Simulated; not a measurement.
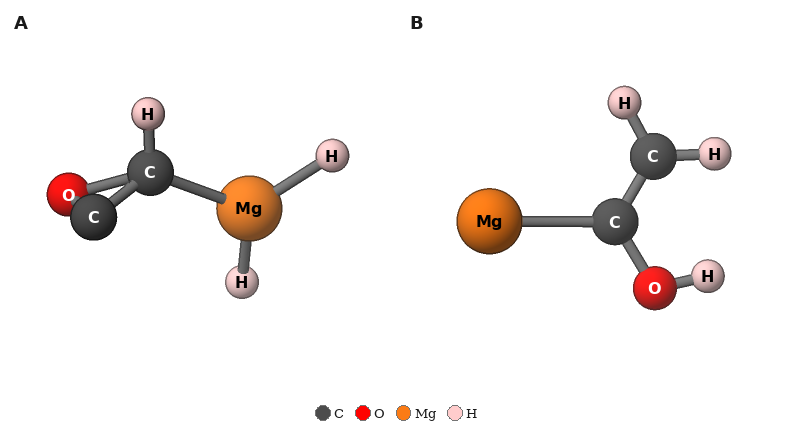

2 stationary structures of one formula. State: charge −1, singlet. Geometries: PBE0-D4/def2-TZVPD. Electronic energies: RHF-CCSD(T) (frozen core)/def2-TZVPPD, without zero-point energy. No frequency run is at hand to confirm each as a minimum. Each is one conformer, not always the lowest.

Which structure is the most stable?

B is lowest (Cs); A lies 57.3 kcal/mol above it (C1).

Run times: of two timed runs behind this (CCSD(T)/def2-TZVPPD), the shorter took 1.8 min of wall time and the longer 2.2 min, on 2 threads of Intel Xeon at 2.7 GHz. Shared hosts; development build.
